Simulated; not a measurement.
**C2H8B2Si: density, localisation and related maps**

```yaml
atoms:
  - { symbol: B, position_ang: [0.8431, 1.6067, 0.6558] }
  - { symbol: B, position_ang: [-0.3923, 1.0386, 1.3177] }
  - { symbol: C, position_ang: [-1.1096, -0.2963, 1.2221] }
  - { symbol: Si, position_ang: [0.5249, -0.3946, 0.1674] }
  - { symbol: C, position_ang: [0.1951, -0.8560, -1.6128] }
  - { symbol: H, position_ang: [-0.4445, 1.8482, 0.2335] }
  - { symbol: H, position_ang: [1.6298, 2.4416, 0.3766] }
  - { symbol: H, position_ang: [-1.1027, -0.9213, 2.1116] }
  - { symbol: H, position_ang: [-2.0279, -0.4012, 0.6498] }
  - { symbol: H, position_ang: [1.5251, -1.2632, 0.8323] }
  - { symbol: H, position_ang: [-0.0995, -1.9046, -1.6978] }
  - { symbol: H, position_ang: [1.0864, -0.6968, -2.2232] }
  - { symbol: H, position_ang: [-0.6075, -0.2358, -2.0184] }
```

Geometry: PBE0-D4/def2-TZVP.

All numbers below come from RKS PBE0-D4/def2-TZVPP.

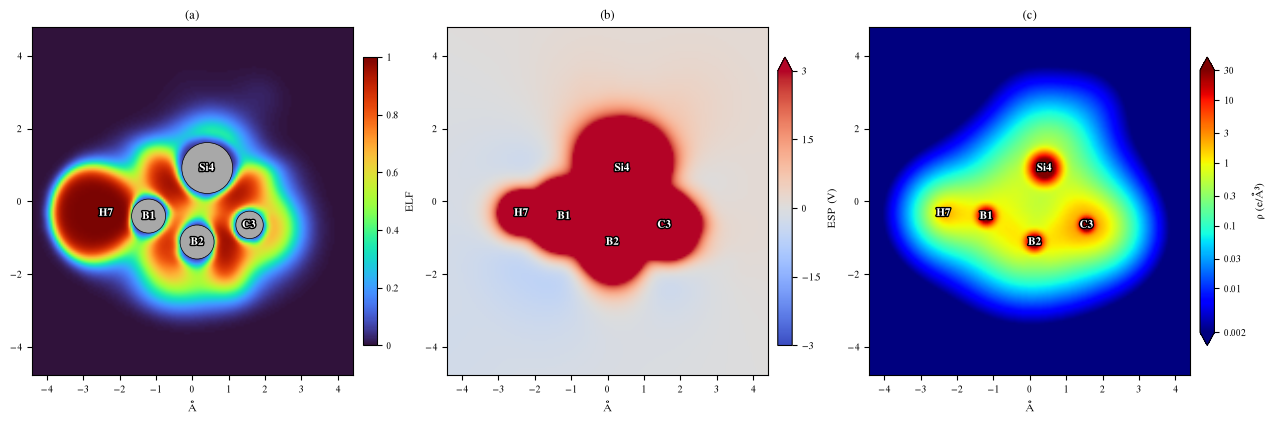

Figure 1. (a) ELF; (b) electrostatic potential; (c) total electron density on the plane of atoms B1, Si4 and C3. Grey discs cover the atomic cores in the ELF map.

Question: What do the fields say about this system?

Answer: Atoms in the plane: B, C, Si and H.
B–B (1.51 Å): ρ is about 1.2 e/Å³ halfway; the ELF peaks at about 0.80 between the atoms; localised, covalent bonding.
C–B (1.52 Å): ρ is about 1.5 e/Å³ halfway; the ELF peaks at about 0.95 between the atoms (a covalent bond).
Si–B (2.05 Å): ρ at the midpoint is about 0.57 e/Å³; the ELF reaches about 0.55 near the midpoint.
C–Si (1.95 Å): ρ is about 0.81 e/Å³ halfway; the ELF peaks at about 0.90 between the atoms; a shared electron pair.
B–H (1.18 Å): ρ is about 1.3 e/Å³ halfway; the ELF climbs to about 1 towards the hydrogen, as it does in any bond to H (an ordinary covalent bond to hydrogen).
In this plane, outside the dense part of the molecule, the potential is most negative (−0.6 V) near H6, which lies off the plane.

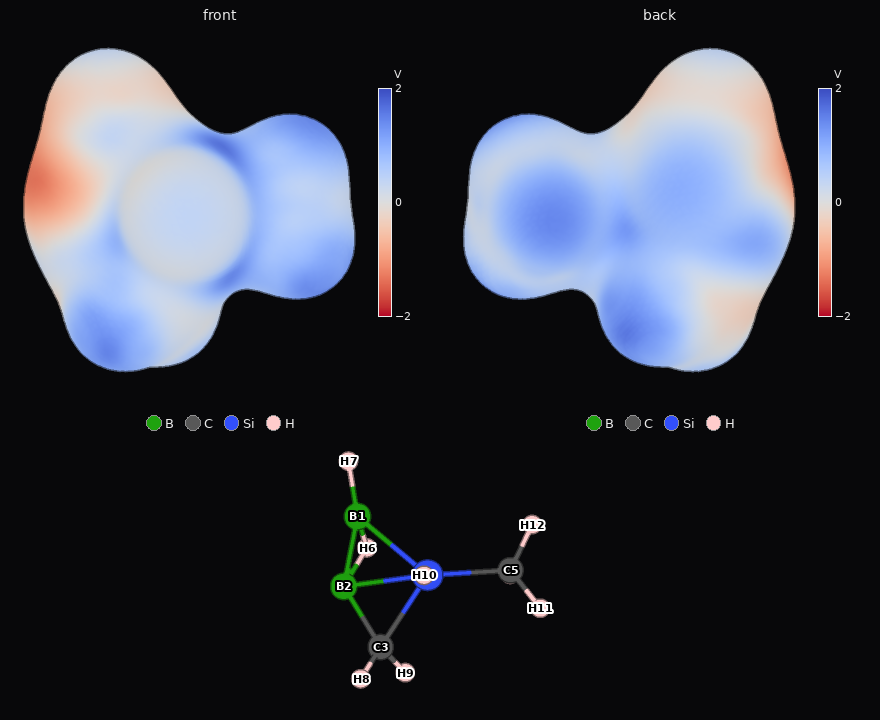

Figure 2. The electrostatic potential painted on the density surface at 0.004 e/bohr³, seen from the front and from behind; the colour scale runs from red (negative) to blue (positive). The bare structure is drawn below in the same view.

Question: Which sites attract a positive test charge, and which a negative one?

Answer: A positive charge is drawn to the negative regions and a negative charge to the positive ones. The most negative region (about −1.3 V) lies over H7, the most positive (about +1.5 V) over Si4 and H9.

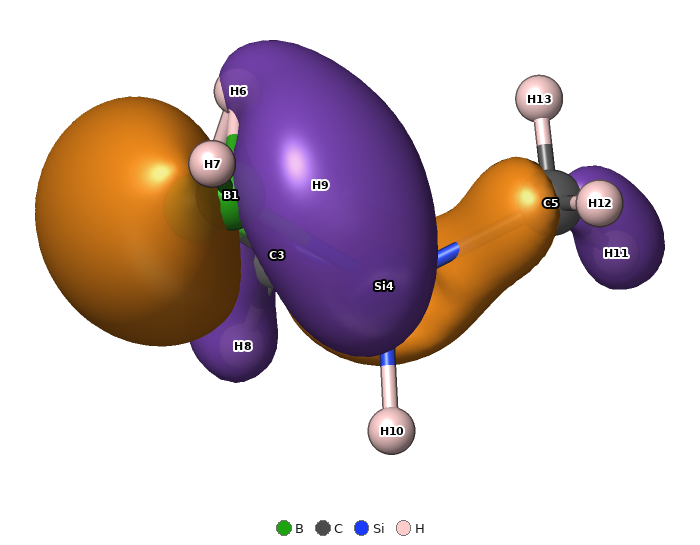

Figure 3. The HOMO at ±0.1 Å⁻³ᐟ² (orange and purple are the two phases), seen from one side.

Question: Describe this orbital and give its energy.

Answer: Its weight (Hirshfeld) is mainly on B1 (about 35 %), B2 (about 25 %), Si4 (about 20 %) and C3 (about 5 %). Its energy is −6.79 eV.

Run time: a run of the PBE0-D4/def2-TZVPP single point behind this (13 atoms in its input) needed 3.8 s (wall time) on 4 threads of Arm Neoverse V1. Launch command: `dft run in.yaml --threads 4 --pin off --events-out ev --progress --plain --max-ram 10444MiB`. The host was shared with other jobs. The program was a development build.
